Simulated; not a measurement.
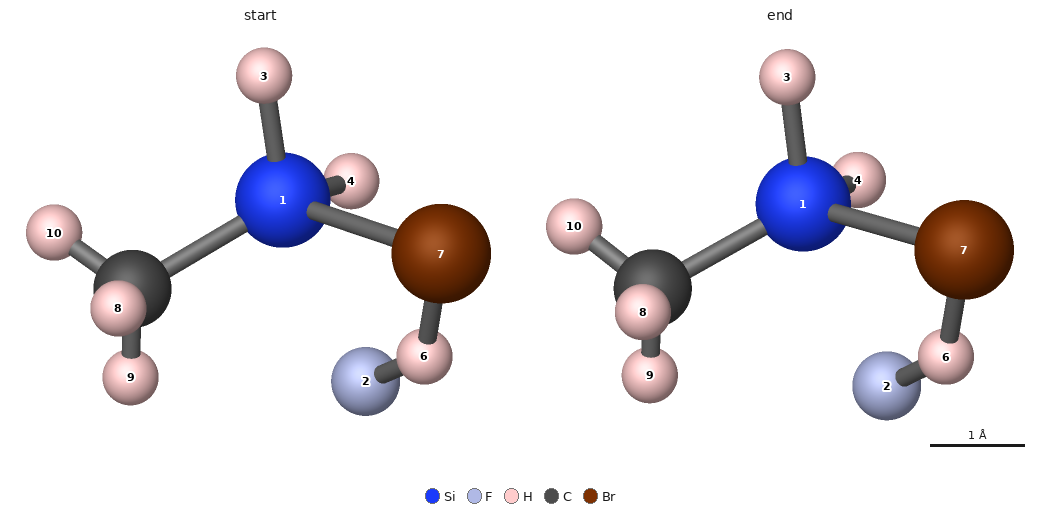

The structure of CH6BrFSi before (left) and after (right) a constrained relaxation, at one scale.

Style: ball-and-stick. Shown face on.

The reaction that was planned forms Si1–Br7, F2–H6 and breaks Si1–F2, H6–Br7 (atoms numbered from 1 in input order).

Theory: RKS PBE0-D4/def2-SVP. (held fixed: the distance between atoms 1 (Si) and 7 (Br), the distance between atoms 2 (F) and 6 (H), the distance between atoms 1 (Si) and 2 (F), the distance between atoms 6 (H) and 7 (Br), counting from 1; force threshold 0.04 eV/Å; at most 150 steps)

Describe what moved and what it gained.

The atom that moves furthest after the best rigid fit is an H atom (0.17 Å). By element the largest moves are H 0.17 Å, F 0.09 Å, Br 0.05 Å, Si 0.05 Å, C 0.04 Å. Near-neighbour distances that change, for instance: H–Si 1.449 → 1.485 Å, C–Si 1.888 → 1.859 Å, H–Si 1.473 → 1.500 Å, C–H 1.088 → 1.102 Å. Among the angles between lasting bonds that change: H–Si–C 129.3° → 122.6°, H–Si–Br 107.9° → 114.6°, C–Si–Br 109.8° → 113.4°. Over 3 geometry steps the energy falls by 2.17 kcal/mol. Largest force component left free by the constraints: 1.1 eV/Å at the start, 0.028 eV/Å at the end.

Timing: the PBE0-D4/def2-SVP run behind this (10 atoms in its input) needed 4.7 s of wall time on 8 threads of Arm Neoverse V1. Launch command: `dft run in.yaml --threads 8 --pin off --events-out ev --progress --plain --max-ram 19148MiB`. The host was shared, so the time is rough. The program was a development build.
